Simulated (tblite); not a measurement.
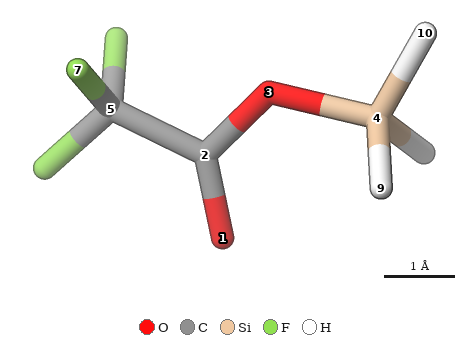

Figure 1. The input geometry (stick view, seen at a tilt; atoms are numbered from 1 in the order of the input).

# Run report: C₂H₃F₃O₂Si, geometry relaxation

System: C₂H₃F₃O₂Si, SMILES O=C(O[SiH3])C(F)(F)F.
Method: GFN2-xTB geometry optimisation, gas phase (tblite 0.8.0).

## Input
```
{"job": {"xc": "GFN2-xTB", "basis": "xTB", "kind": "relax"}, "charge": 0, "multiplicity": 1}
O     -0.114000    -1.687800    -0.320000
C     -0.490800    -0.524100    -0.131100
O      0.364600     0.516700     0.113900
Si     1.999700     0.372400     0.147200
C     -1.939600    -0.055300    -0.091300
F     -2.840400    -1.054100    -0.326600
F     -2.279300     0.506100     1.095000
F     -2.177600     0.904100    -1.038800
H      2.396600    -0.558700     1.251000
H      2.589400     1.695000     0.433200
H      2.496700    -0.111700    -1.158500
```

The first line tells a small driver script what to run in tblite; the rest is the geometry in Å.

Hardware: 1 CPU thread, shared host.

Run as:
```bash
OMP_NUM_THREADS=1 python <driver script> task.json out
```

## What the program printed
```
step      E/eV     max force
  0    -814.06580    3.733
  1    -814.27060    4.329
  2    -814.34433    1.542
  3    -814.37044    0.528
  4    -814.38026    0.407
  5    -814.39693    0.601
  6    -814.41098    0.585
  7    -814.42358    0.338
  8    -814.43109    0.237
  9    -814.43635    0.245
 10    -814.43952    0.185
 11    -814.44170    0.128
 12    -814.44355    0.125
 13    -814.44490    0.126
 14    -814.44576    0.075
 15    -814.44631    0.062
 16    -814.44680    0.057
 17    -814.44729    0.076
 18    -814.44766    0.056
 19    -814.44780    0.025
 20    -814.44784    0.015
 21    -814.44786    0.016
 22    -814.44788    0.019
 23    -814.44790    0.019
 24    -814.44792    0.017
 25    -814.44794    0.012
 26    -814.44795    0.009
 27    -814.44796    0.012
 28    -814.44798    0.014
 29    -814.44799    0.012
 30    -814.44801    0.012
 31    -814.44802    0.011
 32    -814.44803    0.010
 33    -814.44804    0.010
 34    -814.44804    0.008
 35    -814.44805    0.011
 36    -814.44806    0.011
 37    -814.44807    0.009
 38    -814.44807    0.008
 39    -814.44808    0.009
 40    -814.44809    0.010
 41    -814.44809    0.011
 42    -814.44811    0.013
 43    -814.44812    0.014
 44    -814.44813    0.010
 45    -814.44814    0.004
 46    -814.44814    0.002
```

## Trajectory as extended XYZ (Å, eV, eV/Å), 10 of the 12 frames kept, from step=0 to step=46
```
11
Properties=species:S:1:pos:R:3:forces:R:3 step=0 energy=-814.06580
O    -0.1140   -1.6878   -0.3200   -1.3250   3.4560   0.4820
C    -0.4908   -0.5241   -0.1311    3.0450  -1.5540   0.1270
O     0.3646    0.5167    0.1139   -2.3710  -1.6240  -0.5000
Si    1.9997    0.3724    0.1472    1.8640  -0.4630   0.2710
C    -1.9396   -0.0553   -0.0913   -1.5830   0.3720  -0.3210
F    -2.8404   -1.0541   -0.3266    0.9570   0.8520   0.2350
F    -2.2793    0.5061    1.0950    0.3660  -0.4490  -0.6950
F    -2.1776    0.9041   -1.0388    0.2910  -0.7800   0.6820
H     2.3966   -0.5587    1.2510   -0.3430   0.3240  -0.4820
H     2.5894    1.6950    0.4332   -0.5940  -0.2060  -0.0890
H     2.4967   -0.1117   -1.1585   -0.3070   0.0720   0.2890
11
Properties=species:S:1:pos:R:3:forces:R:3 step=4 energy=-814.38026
O    -0.1333   -1.6497   -0.3166   -0.0760  -0.0460  -0.0180
C    -0.4562   -0.5195   -0.1201    0.1130   0.3300   0.0950
O     0.3392    0.4906    0.1051    0.1350  -0.0880  -0.0160
Si    2.0423    0.3572    0.1541    0.0920  -0.0820  -0.0150
C    -1.9538   -0.0503   -0.0984    0.0670   0.0720   0.0180
F    -2.8183   -1.0388   -0.3221    0.1730   0.0000   0.0050
F    -2.2707    0.4960    1.0840    0.0750  -0.0490  -0.0060
F    -2.1715    0.8894   -1.0285    0.0530  -0.0340  -0.0190
H     2.3831   -0.5523    1.2381   -0.1160  -0.0900   0.0140
H     2.5603    1.6917    0.4303   -0.4040   0.0470  -0.0200
H     2.4844   -0.1115   -1.1519   -0.1130  -0.0590  -0.0380
11
Properties=species:S:1:pos:R:3:forces:R:3 step=8 energy=-814.43109
O    -0.1584   -1.6309   -0.3150    0.1770  -0.0100   0.0320
C    -0.4344   -0.4868   -0.1087   -0.0310  -0.2030  -0.1190
O     0.3865    0.4916    0.1071   -0.1980   0.0830   0.0320
Si    2.0710    0.3311    0.1515   -0.0840  -0.0060   0.0090
C    -1.9248   -0.0324   -0.0946    0.0060   0.0320   0.0130
F    -2.7629   -1.0424   -0.3212    0.1110  -0.0340  -0.0010
F    -2.2529    0.4911    1.0913   -0.0240   0.1450   0.0220
F    -2.1577    0.8885   -1.0367    0.0030   0.1160   0.0500
H     2.3502   -0.5835    1.2445    0.0600  -0.0950   0.0260
H     2.4354    1.7095    0.4248   -0.0940   0.0580   0.0070
H     2.4536   -0.1332   -1.1690    0.0730  -0.0870  -0.0720
11
Properties=species:S:1:pos:R:3:forces:R:3 step=16 energy=-814.44680
O    -0.1223   -1.6279   -0.3119    0.0080   0.0420   0.0140
C    -0.4276   -0.4904   -0.1115   -0.0270  -0.0400  -0.0300
O     0.3720    0.5027    0.1097   -0.0490   0.0230   0.0070
Si    2.0525    0.3231    0.1494    0.0220  -0.0040   0.0090
C    -1.9148   -0.0281   -0.0935    0.0040   0.0000   0.0050
F    -2.7442   -1.0440   -0.3201   -0.0240   0.0360   0.0020
F    -2.2423    0.5110    1.0873    0.0130  -0.0270   0.0310
F    -2.1473    0.9056   -1.0245    0.0230  -0.0280  -0.0300
H     2.3536   -0.6044    1.2299    0.0120  -0.0280   0.0040
H     2.3685    1.7125    0.4218    0.0020   0.0560   0.0120
H     2.4574   -0.1574   -1.1627    0.0160  -0.0300  -0.0230
11
Properties=species:S:1:pos:R:3:forces:R:3 step=20 energy=-814.44784
O    -0.1153   -1.6251   -0.3108    0.0020  -0.0090  -0.0040
C    -0.4283   -0.4900   -0.1125    0.0000  -0.0020   0.0060
O     0.3667    0.5073    0.1105    0.0070  -0.0120  -0.0050
Si    2.0501    0.3246    0.1497    0.0020   0.0080   0.0000
C    -1.9150   -0.0296   -0.0933   -0.0010  -0.0030  -0.0030
F    -2.7527   -1.0381   -0.3197   -0.0070   0.0000   0.0030
F    -2.2371    0.5075    1.0902    0.0060   0.0030  -0.0070
F    -2.1414    0.9024   -1.0276    0.0050   0.0060   0.0060
H     2.3566   -0.6093    1.2248   -0.0070  -0.0010   0.0000
H     2.3616    1.7171    0.4227   -0.0010   0.0090   0.0020
H     2.4603   -0.1642   -1.1599   -0.0070   0.0000   0.0010
11
Properties=species:S:1:pos:R:3:forces:R:3 step=25 energy=-814.44794
O    -0.1148   -1.6275   -0.3113   -0.0050   0.0000   0.0020
C    -0.4278   -0.4923   -0.1125   -0.0030  -0.0080  -0.0080
O     0.3673    0.5051    0.1097   -0.0070  -0.0030   0.0010
Si    2.0509    0.3269    0.1500   -0.0040  -0.0030   0.0000
C    -1.9146   -0.0303   -0.0936    0.0070   0.0020   0.0040
F    -2.7552   -1.0368   -0.3191    0.0050   0.0090  -0.0020
F    -2.2349    0.5082    1.0897    0.0040   0.0000   0.0050
F    -2.1392    0.9034   -1.0268    0.0040  -0.0050  -0.0020
H     2.3547   -0.6095    1.2242    0.0000   0.0070   0.0000
H     2.3604    1.7202    0.4234   -0.0030  -0.0040  -0.0010
H     2.4585   -0.1648   -1.1595    0.0010   0.0060   0.0010
11
Properties=species:S:1:pos:R:3:forces:R:3 step=29 energy=-814.44799
O    -0.1156   -1.6302   -0.3117   -0.0020  -0.0020  -0.0030
C    -0.4279   -0.4949   -0.1137   -0.0030   0.0040   0.0110
O     0.3666    0.5030    0.1091    0.0020  -0.0010  -0.0030
Si    2.0499    0.3277    0.1501   -0.0020  -0.0020  -0.0020
C    -1.9132   -0.0302   -0.0932   -0.0060  -0.0020  -0.0040
F    -2.7560   -1.0344   -0.3190   -0.0060  -0.0060   0.0020
F    -2.2321    0.5086    1.0905    0.0070  -0.0010  -0.0020
F    -2.1364    0.9034   -1.0268    0.0040   0.0060   0.0000
H     2.3537   -0.6080    1.2241    0.0050   0.0000   0.0070
H     2.3588    1.7210    0.4236   -0.0040  -0.0010   0.0000
H     2.4577   -0.1634   -1.1591    0.0050   0.0040  -0.0050
11
Properties=species:S:1:pos:R:3:forces:R:3 step=37 energy=-814.44807
O    -0.1177   -1.6344   -0.3123   -0.0010  -0.0030  -0.0040
C    -0.4287   -0.4987   -0.1146   -0.0020   0.0000   0.0090
O     0.3663    0.4988    0.1079    0.0030  -0.0050  -0.0040
Si    2.0498    0.3273    0.1500   -0.0030   0.0030   0.0000
C    -1.9129   -0.0307   -0.0935   -0.0020   0.0040   0.0000
F    -2.7608   -1.0310   -0.3182    0.0030   0.0010  -0.0010
F    -2.2275    0.5095    1.0907   -0.0010  -0.0010   0.0020
F    -2.1322    0.9047   -1.0262   -0.0040   0.0010  -0.0040
H     2.3552   -0.6049    1.2269    0.0040  -0.0020  -0.0020
H     2.3537    1.7216    0.4236   -0.0010   0.0030   0.0000
H     2.4603   -0.1595   -1.1603    0.0030  -0.0020   0.0030
11
Properties=species:S:1:pos:R:3:forces:R:3 step=41 energy=-814.44809
O    -0.1194   -1.6366   -0.3130   -0.0110   0.0020   0.0020
C    -0.4293   -0.5008   -0.1144   -0.0010   0.0000  -0.0090
O     0.3670    0.4959    0.1069   -0.0030   0.0030   0.0030
Si    2.0503    0.3276    0.1501    0.0030   0.0020   0.0010
C    -1.9132   -0.0301   -0.0934    0.0010  -0.0040   0.0010
F    -2.7625   -1.0291   -0.3180    0.0010  -0.0040   0.0000
F    -2.2268    0.5100    1.0912    0.0010   0.0030  -0.0020
F    -2.1321    0.9054   -1.0264    0.0040   0.0000   0.0050
H     2.3576   -0.6039    1.2272    0.0030   0.0000  -0.0040
H     2.3510    1.7226    0.4237    0.0000   0.0020   0.0010
H     2.4630   -0.1584   -1.1598    0.0030  -0.0020   0.0030
11
Properties=species:S:1:pos:R:3:forces:R:3 step=46 energy=-814.44814
O    -0.1248   -1.6402   -0.3137    0.0010   0.0000   0.0000
C    -0.4308   -0.5034   -0.1154    0.0000   0.0010   0.0000
O     0.3675    0.4918    0.1057    0.0010  -0.0010   0.0000
Si    2.0512    0.3287    0.1503   -0.0010   0.0000   0.0000
C    -1.9137   -0.0297   -0.0932    0.0000   0.0010  -0.0010
F    -2.7646   -1.0274   -0.3177    0.0000   0.0000   0.0020
F    -2.2256    0.5113    1.0914   -0.0010  -0.0020   0.0000
F    -2.1311    0.9065   -1.0257    0.0000   0.0010  -0.0010
H     2.3622   -0.6026    1.2266    0.0000   0.0000   0.0000
H     2.3467    1.7249    0.4239    0.0000   0.0000   0.0000
H     2.4684   -0.1572   -1.1582    0.0000   0.0000   0.0000
```

## Results in brief

| quantity | value |
| --- | --- |
| outcome | converged |
| total energy | −814.4481 eV |
| peak memory | 0.18 GiB |

Time and hardware: the GFN2-xTB geometry optimisation behind this (11 atoms in its input) took 0.2 s of wall time on one thread of Arm Neoverse V2. The machine was shared with other jobs, which can slow a run.
